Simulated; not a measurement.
**Molecular dynamics of CH10OSi2 (part 1 of 3)**

System: CH10OSi2.
Method: RKS PBE0-D4/cc-pVDZ.

It belongs to a series of runs on one base structure; here: dynamics from the highest image of the converged band. Figures and captions count atoms from 1; the log counts them from 0 in places.

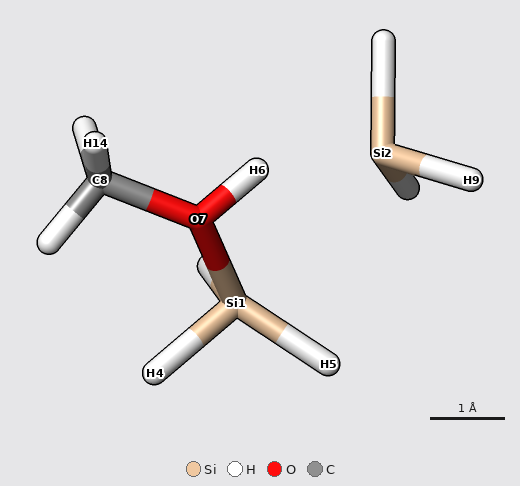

*The input geometry (stick view, seen at a tilt; atoms are numbered from 1 in the order of the input).*

Bond lengths as drawn: C–H 1.10 Å, C–O 1.44 Å, H–O 1.07 Å, H–Si 1.49 to 1.52 Å and O–Si 1.88 Å.

**Input file**
```yaml
crystal:
  periodic: [false, false, false]
  atoms:
    - { symbol: Si, position_ang: [-1.325003, -0.269994, -0.08008] }
    - { symbol: Si, position_ang: [0.676949, -0.901173, 1.843047] }
    - { symbol: H, position_ang: [-1.069273, -1.639938, -0.614994] }
    - { symbol: H, position_ang: [-2.184829, 0.421072, -1.114997] }
    - { symbol: H, position_ang: [-2.121404, -0.202329, 1.183312] }
    - { symbol: H, position_ang: [0.650005, 0.450688, 0.283471] }
    - { symbol: O, position_ang: [0.051263, 0.965209, -0.442618] }
    - { symbol: C, position_ang: [0.588985, 1.161835, -1.764996] }
    - { symbol: H, position_ang: [0.472577, -0.158599, 3.142889] }
    - { symbol: H, position_ang: [2.149351, -1.25996, 1.811616] }
    - { symbol: H, position_ang: [-0.03212, -2.223431, 2.024405] }
    - { symbol: H, position_ang: [-0.25045, 1.355446, -2.444055] }
    - { symbol: H, position_ang: [1.140475, 0.267323, -2.090779] }
    - { symbol: H, position_ang: [1.253474, 2.033952, -1.736123] }
basis:
  gaussian: { orbitals: cc-pVDZ }
hamiltonian:
  xc: pbe0
  dispersion: d4
md:
  timestep: 0.5
  n_steps: 200
  ensemble: nve
  temperature: 300.0
  initial_velocities: maxwell_boltzmann
  seed: 2549
```

Launch command:
```bash
dft run input.yaml --threads 2 --pin off --max-ram 3072MiB --backend cpu --events-out ev --progress --plain --runs-dir out
```

**What the program printed**
```
Engine: dft, x86_64-unknown-linux-gnu
Functional definition: PBE0
  parameter a = 0.25
  parameter kappa = 0.804
  parameter beta = 0.06672455060314922
  exchange = (1 - a)*pbe_x(kappa = kappa, mu = beta*pi^2/3) + a*exact_x
  correlation = pbe_c(beta = beta)
1237 factors; integrals over basis functions are off by at most 4.6e-4 eV
mean field evaluation 1: about -18987.1034 eV, gradient 3.2e1 eV
mean field evaluation 2: about -18986.1882 eV, gradient 4.1e1 eV
mean field evaluation 4: about -18989.3896 eV, gradient 2.0e0 eV
mean field evaluation 8: about -18989.4286 eV, gradient 7.1e-2 eV
mean field evaluation 16: about -18989.4286 eV, gradient 1.1e-5 eV
mean field -18989.42863113 eV, -697.8486306970 hartree, gradient 1.1e-5 eV, S^2 0.000000; 0 other end points of the search recorded, 0 dependent functions left out
the calculation of the forces begins
reference -18989.42866607 eV, -697.8486319809 hartree; 26, 26 occupied and 88, 88 virtual orbitals, 1237 factors
md step     0: t =     0.00 fs  T =   300.0 K  F+E_penalty+E_count = -18989.67466084 eV  E_kin = 0.465336 eV  conserved = -18989.20932484 eV  (25 SCF iters)
these checks for a lower state are left out or cut short: starts, cluster_reference, orbital_swaps, neighbouring_geometries, increment
1237 factors; integrals over basis functions are off by at most 4.8e-4 eV
mean field -18989.42313891 eV, -697.8484288617 hartree, gradient 1.2e-5 eV, S^2 0.000000; 0 other end points of the search recorded, 0 dependent functions left out
the calculation of the forces begins
reference -18989.42317385 eV, -697.8484301457 hartree; 26, 26 occupied and 88, 88 virtual orbitals, 1237 factors
md step     1: t =     0.50 fs  T =   296.4 K  F+E_penalty+E_count = -18989.66902560 eV  E_kin = 0.459780 eV  conserved = -18989.20924519 eV  (28 SCF iters)
[... from here on the SCF iterations and repeated set-up lines of each step are left out, up to the last step ...]
md step     2: t =     1.00 fs  T =   285.9 K  F+E_penalty+E_count = -18989.65245869 eV  E_kin = 0.443424 eV  conserved = -18989.20903505 eV  (29 SCF iters)
md step     3: t =     1.50 fs  T =   270.4 K  F+E_penalty+E_count = -18989.62824167 eV  E_kin = 0.419485 eV  conserved = -18989.20875625 eV  (28 SCF iters)
md step     4: t =     2.00 fs  T =   252.9 K  F+E_penalty+E_count = -18989.60073113 eV  E_kin = 0.392240 eV  conserved = -18989.20849138 eV  (29 SCF iters)
md step     5: t =     2.50 fs  T =   235.8 K  F+E_penalty+E_count = -18989.57407461 eV  E_kin = 0.365761 eV  conserved = -18989.20831347 eV  (29 SCF iters)
md step     6: t =     3.00 fs  T =   221.0 K  F+E_penalty+E_count = -18989.55107570 eV  E_kin = 0.342818 eV  conserved = -18989.20825810 eV  (29 SCF iters)
md step     7: t =     3.50 fs  T =   209.1 K  F+E_penalty+E_count = -18989.53263582 eV  E_kin = 0.324324 eV  conserved = -18989.20831225 eV  (29 SCF iters)
md step     8: t =     4.00 fs  T =   199.5 K  F+E_penalty+E_count = -18989.51793998 eV  E_kin = 0.309513 eV  conserved = -18989.20842684 eV  (29 SCF iters)
md step     9: t =     4.50 fs  T =   191.3 K  F+E_penalty+E_count = -18989.50520619 eV  E_kin = 0.296664 eV  conserved = -18989.20854228 eV  (30 SCF iters)
md step    10: t =     5.00 fs  T =   183.1 K  F+E_penalty+E_count = -18989.49261500 eV  E_kin = 0.284004 eV  conserved = -18989.20861123 eV  (30 SCF iters)
md step    11: t =     5.50 fs  T =   174.4 K  F+E_penalty+E_count = -18989.47906457 eV  E_kin = 0.270455 eV  conserved = -18989.20860990 eV  (30 SCF iters)
md step    12: t =     6.00 fs  T =   165.1 K  F+E_penalty+E_count = -18989.46455942 eV  E_kin = 0.256019 eV  conserved = -18989.20854021 eV  (30 SCF iters)
md step    13: t =     6.50 fs  T =   155.9 K  F+E_penalty+E_count = -18989.45018531 eV  E_kin = 0.241758 eV  conserved = -18989.20842751 eV  (23 SCF iters)
md step    14: t =     7.00 fs  T =   147.9 K  F+E_penalty+E_count = -18989.43770347 eV  E_kin = 0.229388 eV  conserved = -18989.20831544 eV  (24 SCF iters)
md step    15: t =     7.50 fs  T =   142.2 K  F+E_penalty+E_count = -18989.42886130 eV  E_kin = 0.220608 eV  conserved = -18989.20825310 eV  (24 SCF iters)
md step    16: t =     8.00 fs  T =   139.5 K  F+E_penalty+E_count = -18989.42462383 eV  E_kin = 0.216348 eV  conserved = -18989.20827630 eV  (24 SCF iters)
md step    17: t =     8.50 fs  T =   139.4 K  F+E_penalty+E_count = -18989.42462260 eV  E_kin = 0.216233 eV  conserved = -18989.20838925 eV  (23 SCF iters)
md step    18: t =     9.00 fs  T =   140.9 K  F+E_penalty+E_count = -18989.42709850 eV  E_kin = 0.218540 eV  conserved = -18989.20855825 eV  (26 SCF iters)
md step    19: t =     9.50 fs  T =   142.3 K  F+E_penalty+E_count = -18989.42942436 eV  E_kin = 0.220700 eV  conserved = -18989.20872403 eV  (22 SCF iters)
md step    20: t =    10.00 fs  T =   142.0 K  F+E_penalty+E_count = -18989.42902264 eV  E_kin = 0.220197 eV  conserved = -18989.20882550 eV  (23 SCF iters)
md step    21: t =    10.50 fs  T =   138.9 K  F+E_penalty+E_count = -18989.42431396 eV  E_kin = 0.215491 eV  conserved = -18989.20882326 eV  (22 SCF iters)
md step    22: t =    11.00 fs  T =   133.2 K  F+E_penalty+E_count = -18989.41533040 eV  E_kin = 0.206616 eV  conserved = -18989.20871433 eV  (23 SCF iters)
md step    23: t =    11.50 fs  T =   125.9 K  F+E_penalty+E_count = -18989.40376285 eV  E_kin = 0.195229 eV  conserved = -18989.20853422 eV  (23 SCF iters)
md step    24: t =    12.00 fs  T =   118.7 K  F+E_penalty+E_count = -18989.39240749 eV  E_kin = 0.184061 eV  conserved = -18989.20834637 eV  (24 SCF iters)
md step    25: t =    12.50 fs  T =   113.4 K  F+E_penalty+E_count = -18989.38417980 eV  E_kin = 0.175960 eV  conserved = -18989.20821990 eV  (22 SCF iters)
md step    26: t =    13.00 fs  T =   111.4 K  F+E_penalty+E_count = -18989.38104449 eV  E_kin = 0.172842 eV  conserved = -18989.20820205 eV  (23 SCF iters)
md step    27: t =    13.50 fs  T =   112.8 K  F+E_penalty+E_count = -18989.38328397 eV  E_kin = 0.174986 eV  conserved = -18989.20829806 eV  (23 SCF iters)
md step    28: t =    14.00 fs  T =   116.7 K  F+E_penalty+E_count = -18989.38940987 eV  E_kin = 0.180940 eV  conserved = -18989.20847017 eV  (24 SCF iters)
md step    29: t =    14.50 fs  T =   121.3 K  F+E_penalty+E_count = -18989.39673564 eV  E_kin = 0.188080 eV  conserved = -18989.20865589 eV  (24 SCF iters)
md step    30: t =    15.00 fs  T =   124.8 K  F+E_penalty+E_count = -18989.40233988 eV  E_kin = 0.193546 eV  conserved = -18989.20879391 eV  (30 SCF iters)
md step    31: t =    15.50 fs  T =   125.8 K  F+E_penalty+E_count = -18989.40403402 eV  E_kin = 0.195192 eV  conserved = -18989.20884219 eV  (30 SCF iters)
md step    32: t =    16.00 fs  T =   123.9 K  F+E_penalty+E_count = -18989.40103695 eV  E_kin = 0.192251 eV  conserved = -18989.20878613 eV  (30 SCF iters)
md step    33: t =    16.50 fs  T =   119.6 K  F+E_penalty+E_count = -18989.39422023 eV  E_kin = 0.185582 eV  conserved = -18989.20863825 eV  (30 SCF iters)
md step    34: t =    17.00 fs  T =   114.4 K  F+E_penalty+E_count = -18989.38591340 eV  E_kin = 0.177478 eV  conserved = -18989.20843522 eV  (30 SCF iters)
md step    35: t =    17.50 fs  T =   110.3 K  F+E_penalty+E_count = -18989.37931823 eV  E_kin = 0.171086 eV  conserved = -18989.20823188 eV  (30 SCF iters)
md step    36: t =    18.00 fs  T =   109.3 K  F+E_penalty+E_count = -18989.37763809 eV  E_kin = 0.169549 eV  conserved = -18989.20808905 eV  (23 SCF iters)
md step    37: t =    18.50 fs  T =   112.9 K  F+E_penalty+E_count = -18989.38312539 eV  E_kin = 0.175072 eV  conserved = -18989.20805367 eV  (30 SCF iters)
md step    38: t =    19.00 fs  T =   121.3 K  F+E_penalty+E_count = -18989.39634893 eV  E_kin = 0.188208 eV  conserved = -18989.20814105 eV  (30 SCF iters)
md step    39: t =    19.50 fs  T =   133.9 K  F+E_penalty+E_count = -18989.41596333 eV  E_kin = 0.207637 eV  conserved = -18989.20832659 eV  (26 SCF iters)
md step    40: t =    20.00 fs  T =   148.6 K  F+E_penalty+E_count = -18989.43909720 eV  E_kin = 0.230543 eV  conserved = -18989.20855423 eV  (29 SCF iters)
md step    41: t =    20.50 fs  T =   163.4 K  F+E_penalty+E_count = -18989.46222434 eV  E_kin = 0.253467 eV  conserved = -18989.20875767 eV  (28 SCF iters)
md step    42: t =    21.00 fs  T =   176.2 K  F+E_penalty+E_count = -18989.48219718 eV  E_kin = 0.273315 eV  conserved = -18989.20888263 eV  (29 SCF iters)
md step    43: t =    21.50 fs  T =   185.8 K  F+E_penalty+E_count = -18989.49709467 eV  E_kin = 0.288192 eV  conserved = -18989.20890289 eV  (29 SCF iters)
md step    44: t =    22.00 fs  T =   192.0 K  F+E_penalty+E_count = -18989.50662807 eV  E_kin = 0.297800 eV  conserved = -18989.20882800 eV  (29 SCF iters)
md step    45: t =    22.50 fs  T =   195.5 K  F+E_penalty+E_count = -18989.51198869 eV  E_kin = 0.303289 eV  conserved = -18989.20869993 eV  (29 SCF iters)
md step    46: t =    23.00 fs  T =   197.7 K  F+E_penalty+E_count = -18989.51518854 eV  E_kin = 0.306609 eV  conserved = -18989.20857925 eV  (29 SCF iters)
md step    47: t =    23.50 fs  T =   199.6 K  F+E_penalty+E_count = -18989.51812129 eV  E_kin = 0.309600 eV  conserved = -18989.20852120 eV  (28 SCF iters)
md step    48: t =    24.00 fs  T =   201.9 K  F+E_penalty+E_count = -18989.52171299 eV  E_kin = 0.313161 eV  conserved = -18989.20855163 eV  (30 SCF iters)
md step    49: t =    24.50 fs  T =   204.3 K  F+E_penalty+E_count = -18989.52552671 eV  E_kin = 0.316871 eV  conserved = -18989.20865557 eV  (30 SCF iters)
md step    50: t =    25.00 fs  T =   205.8 K  F+E_penalty+E_count = -18989.52799083 eV  E_kin = 0.319205 eV  conserved = -18989.20878541 eV  (29 SCF iters)
md step    51: t =    25.50 fs  T =   205.2 K  F+E_penalty+E_count = -18989.52713172 eV  E_kin = 0.318249 eV  conserved = -18989.20888230 eV  (29 SCF iters)
md step    52: t =    26.00 fs  T =   201.5 K  F+E_penalty+E_count = -18989.52148693 eV  E_kin = 0.312588 eV  conserved = -18989.20889911 eV  (29 SCF iters)
md step    53: t =    26.50 fs  T =   194.7 K  F+E_penalty+E_count = -18989.51084551 eV  E_kin = 0.302030 eV  conserved = -18989.20881507 eV  (29 SCF iters)
md step    54: t =    27.00 fs  T =   185.6 K  F+E_penalty+E_count = -18989.49657211 eV  E_kin = 0.287929 eV  conserved = -18989.20864263 eV  (28 SCF iters)
md step    55: t =    27.50 fs  T =   176.0 K  F+E_penalty+E_count = -18989.48141118 eV  E_kin = 0.272986 eV  conserved = -18989.20842520 eV  (29 SCF iters)
md step    56: t =    28.00 fs  T =   168.0 K  F+E_penalty+E_count = -18989.46880370 eV  E_kin = 0.260578 eV  conserved = -18989.20822598 eV  (28 SCF iters)
md step    57: t =    28.50 fs  T =   163.6 K  F+E_penalty+E_count = -18989.46188645 eV  E_kin = 0.253776 eV  conserved = -18989.20811090 eV  (22 SCF iters)
md step    58: t =    29.00 fs  T =   164.0 K  F+E_penalty+E_count = -18989.46246915 eV  E_kin = 0.254346 eV  conserved = -18989.20812285 eV  (25 SCF iters)
md step    59: t =    29.50 fs  T =   169.0 K  F+E_penalty+E_count = -18989.47037054 eV  E_kin = 0.262107 eV  conserved = -18989.20826357 eV  (23 SCF iters)
md step    60: t =    30.00 fs  T =   177.2 K  F+E_penalty+E_count = -18989.48339924 eV  E_kin = 0.274909 eV  conserved = -18989.20848983 eV  (30 SCF iters)
md step    61: t =    30.50 fs  T =   186.5 K  F+E_penalty+E_count = -18989.49802171 eV  E_kin = 0.289291 eV  conserved = -18989.20873095 eV  (29 SCF iters)
md step    62: t =    31.00 fs  T =   194.4 K  F+E_penalty+E_count = -18989.51046097 eV  E_kin = 0.301546 eV  conserved = -18989.20891506 eV  (29 SCF iters)
md step    63: t =    31.50 fs  T =   199.1 K  F+E_penalty+E_count = -18989.51781688 eV  E_kin = 0.308823 eV  conserved = -18989.20899419 eV  (29 SCF iters)
md step    64: t =    32.00 fs  T =   199.8 K  F+E_penalty+E_count = -18989.51882618 eV  E_kin = 0.309869 eV  conserved = -18989.20895676 eV  (30 SCF iters)
md step    65: t =    32.50 fs  T =   196.8 K  F+E_penalty+E_count = -18989.51405107 eV  E_kin = 0.305223 eV  conserved = -18989.20882845 eV  (29 SCF iters)
md step    66: t =    33.00 fs  T =   191.4 K  F+E_penalty+E_count = -18989.50548148 eV  E_kin = 0.296820 eV  conserved = -18989.20866151 eV  (29 SCF iters)
md step    67: t =    33.50 fs  T =   185.2 K  F+E_penalty+E_count = -18989.49572422 eV  E_kin = 0.287210 eV  conserved = -18989.20851458 eV  (29 SCF iters)
md step    68: t =    34.00 fs  T =   179.6 K  F+E_penalty+E_count = -18989.48708735 eV  E_kin = 0.278656 eV  conserved = -18989.20843158 eV  (29 SCF iters)
md step    69: t =    34.50 fs  T =   175.6 K  F+E_penalty+E_count = -18989.48088374 eV  E_kin = 0.272453 eV  conserved = -18989.20843028 eV  (28 SCF iters)
md step    70: t =    35.00 fs  T =   173.2 K  F+E_penalty+E_count = -18989.47714488 eV  E_kin = 0.268643 eV  conserved = -18989.20850157 eV  (28 SCF iters)
md step    71: t =    35.50 fs  T =   171.6 K  F+E_penalty+E_count = -18989.47475304 eV  E_kin = 0.266136 eV  conserved = -18989.20861726 eV  (28 SCF iters)
md step    72: t =    36.00 fs  T =   169.6 K  F+E_penalty+E_count = -18989.47188432 eV  E_kin = 0.263146 eV  conserved = -18989.20873860 eV  (28 SCF iters)
md step    73: t =    36.50 fs  T =   166.2 K  F+E_penalty+E_count = -18989.46664172 eV  E_kin = 0.257821 eV  conserved = -18989.20882085 eV  (29 SCF iters)
md step    74: t =    37.00 fs  T =   160.5 K  F+E_penalty+E_count = -18989.45776165 eV  E_kin = 0.248935 eV  conserved = -18989.20882631 eV  (28 SCF iters)
md step    75: t =    37.50 fs  T =   152.4 K  F+E_penalty+E_count = -18989.44519547 eV  E_kin = 0.236455 eV  conserved = -18989.20874060 eV  (27 SCF iters)
md step    76: t =    38.00 fs  T =   143.0 K  F+E_penalty+E_count = -18989.43032108 eV  E_kin = 0.221738 eV  conserved = -18989.20858309 eV  (25 SCF iters)
md step    77: t =    38.50 fs  T =   133.6 K  F+E_penalty+E_count = -18989.41562463 eV  E_kin = 0.207220 eV  conserved = -18989.20840492 eV  (29 SCF iters)
md step    78: t =    39.00 fs  T =   126.1 K  F+E_penalty+E_count = -18989.40390606 eV  E_kin = 0.195638 eV  conserved = -18989.20826830 eV  (23 SCF iters)
md step    79: t =    39.50 fs  T =   121.9 K  F+E_penalty+E_count = -18989.39731428 eV  E_kin = 0.189094 eV  conserved = -18989.20822013 eV  (23 SCF iters)
md step    80: t =    40.00 fs  T =   121.4 K  F+E_penalty+E_count = -18989.39662226 eV  E_kin = 0.188351 eV  conserved = -18989.20827129 eV  (24 SCF iters)
md step    81: t =    40.50 fs  T =   124.2 K  F+E_penalty+E_count = -18989.40105394 eV  E_kin = 0.192660 eV  conserved = -18989.20839412 eV  (22 SCF iters)
md step    82: t =    41.00 fs  T =   129.0 K  F+E_penalty+E_count = -18989.40870656 eV  E_kin = 0.200169 eV  conserved = -18989.20853716 eV  (24 SCF iters)
md step    83: t =    41.50 fs  T =   134.5 K  F+E_penalty+E_count = -18989.41734882 eV  E_kin = 0.208702 eV  conserved = -18989.20864721 eV  (27 SCF iters)
md step    84: t =    42.00 fs  T =   139.6 K  F+E_penalty+E_count = -18989.42525923 eV  E_kin = 0.216572 eV  conserved = -18989.20868710 eV  (27 SCF iters)
md step    85: t =    42.50 fs  T =   143.9 K  F+E_penalty+E_count = -18989.43182274 eV  E_kin = 0.223178 eV  conserved = -18989.20864441 eV  (27 SCF iters)
md step    86: t =    43.00 fs  T =   147.8 K  F+E_penalty+E_count = -18989.43773435 eV  E_kin = 0.229201 eV  conserved = -18989.20853320 eV  (27 SCF iters)
md step    87: t =    43.50 fs  T =   152.4 K  F+E_penalty+E_count = -18989.44477536 eV  E_kin = 0.236384 eV  conserved = -18989.20839161 eV  (28 SCF iters)
md step    88: t =    44.00 fs  T =   159.2 K  F+E_penalty+E_count = -18989.45520738 eV  E_kin = 0.246934 eV  conserved = -18989.20827387 eV  (28 SCF iters)
md step    89: t =    44.50 fs  T =   169.3 K  F+E_penalty+E_count = -18989.47090644 eV  E_kin = 0.262669 eV  conserved = -18989.20823738 eV  (28 SCF iters)
md step    90: t =    45.00 fs  T =   183.2 K  F+E_penalty+E_count = -18989.49245116 eV  E_kin = 0.284127 eV  conserved = -18989.20832412 eV  (23 SCF iters)
md step    91: t =    45.50 fs  T =   199.8 K  F+E_penalty+E_count = -18989.51847969 eV  E_kin = 0.309944 eV  conserved = -18989.20853583 eV  (23 SCF iters)
md step    92: t =    46.00 fs  T =   217.2 K  F+E_penalty+E_count = -18989.54568038 eV  E_kin = 0.336860 eV  conserved = -18989.20881994 eV  (28 SCF iters)
md step    93: t =    46.50 fs  T =   232.4 K  F+E_penalty+E_count = -18989.56961909 eV  E_kin = 0.360538 eV  conserved = -18989.20908145 eV  (28 SCF iters)
md step    94: t =    47.00 fs  T =   243.0 K  F+E_penalty+E_count = -18989.58621443 eV  E_kin = 0.376993 eV  conserved = -18989.20922127 eV  (28 SCF iters)
md step    95: t =    47.50 fs  T =   247.6 K  F+E_penalty+E_count = -18989.59327045 eV  E_kin = 0.384089 eV  conserved = -18989.20918163 eV  (29 SCF iters)
md step    96: t =    48.00 fs  T =   246.5 K  F+E_penalty+E_count = -18989.59138139 eV  E_kin = 0.382411 eV  conserved = -18989.20897057 eV  (25 SCF iters)
md step    97: t =    48.50 fs  T =   241.9 K  F+E_penalty+E_count = -18989.58382510 eV  E_kin = 0.375170 eV  conserved = -18989.20865536 eV  (30 SCF iters)
md step    98: t =    49.00 fs  T =   236.7 K  F+E_penalty+E_count = -18989.57552112 eV  E_kin = 0.367185 eV  conserved = -18989.20833651 eV  (23 SCF iters)
md step    99: t =    49.50 fs  T =   234.3 K  F+E_penalty+E_count = -18989.57146579 eV  E_kin = 0.363354 eV  conserved = -18989.20811149 eV  (22 SCF iters)
md step   100: t =    50.00 fs  T =   236.7 K  F+E_penalty+E_count = -18989.57520150 eV  E_kin = 0.367158 eV  conserved = -18989.20804364 eV  (23 SCF iters)
md step   101: t =    50.50 fs  T =   244.8 K  F+E_penalty+E_count = -18989.58781916 eV  E_kin = 0.379676 eV  conserved = -18989.20814311 eV  (22 SCF iters)
md step   102: t =    51.00 fs  T =   257.5 K  F+E_penalty+E_count = -18989.60779704 eV  E_kin = 0.399432 eV  conserved = -18989.20836521 eV  (23 SCF iters)
md step   103: t =    51.50 fs  T =   272.8 K  F+E_penalty+E_count = -18989.63170234 eV  E_kin = 0.423077 eV  conserved = -18989.20862574 eV  (29 SCF iters)
md step   104: t =    52.00 fs  T =   288.0 K  F+E_penalty+E_count = -18989.65552257 eV  E_kin = 0.446697 eV  conserved = -18989.20882536 eV  (28 SCF iters)
md step   105: t =    52.50 fs  T =   301.3 K  F+E_penalty+E_count = -18989.67622642 eV  E_kin = 0.467346 eV  conserved = -18989.20888075 eV  (28 SCF iters)
md step   106: t =    53.00 fs  T =   312.2 K  F+E_penalty+E_count = -18989.69305007 eV  E_kin = 0.484291 eV  conserved = -18989.20875928 eV  (28 SCF iters)
md step   107: t =    53.50 fs  T =   322.0 K  F+E_penalty+E_count = -18989.70796246 eV  E_kin = 0.499456 eV  conserved = -18989.20850688 eV  (28 SCF iters)
md step   108: t =    54.00 fs  T =   333.1 K  F+E_penalty+E_count = -18989.72489863 eV  E_kin = 0.516651 eV  conserved = -18989.20824807 eV  (28 SCF iters)
md step   109: t =    54.50 fs  T =   347.9 K  F+E_penalty+E_count = -18989.74782823 eV  E_kin = 0.539696 eV  conserved = -18989.20813246 eV  (22 SCF iters, 3 dispersion substeps)
```

Timing: the PBE0-D4/cc-pVDZ dynamics run behind this (14 atoms in its input) needed 8.4 min of wall time on 2 threads of Intel Xeon Platinum 8559C (Emerald Rapids), with a peak memory of 0.28 GiB. The host was shared, and the program was a development build.
